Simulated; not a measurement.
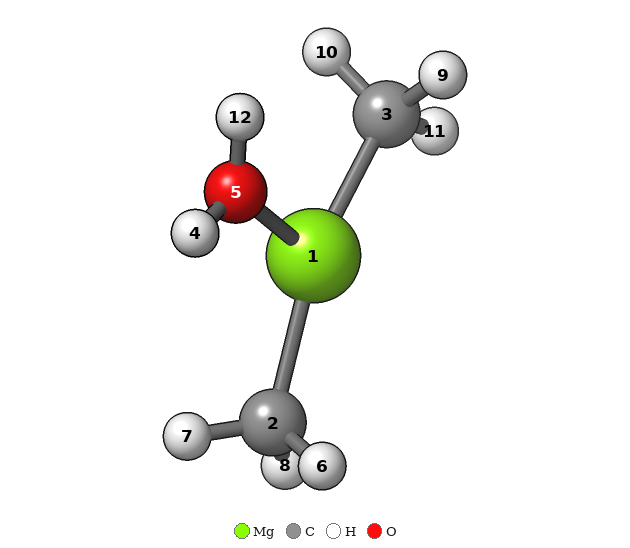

Atoms carry their numbers in the input. The geometry was computed by an optimisation with PBE0-D4/def2-TZVP.

Which atoms are bonded, and how long are the bonds?

| bond | length (Å) |
| --- | --- |
| Mg1–C2 | 2.107 |
| Mg1–C3 | 2.107 |
| Mg1–O5 | 2.115 |
| C2–H6 | 1.097 |
| C2–H7 | 1.098 |
| C2–H8 | 1.096 |
| C3–H9 | 1.098 |
| C3–H10 | 1.098 |
| C3–H11 | 1.096 |
| H4–O5 | 0.960 |
| O5–H12 | 0.961 |

Run time: the PBE0-D4/def2-TZVP run behind this (12 atoms in its input) took 82 s (wall time) on 4 threads of Intel Xeon Platinum 8375C. The host was shared with other jobs. The program was a development build.
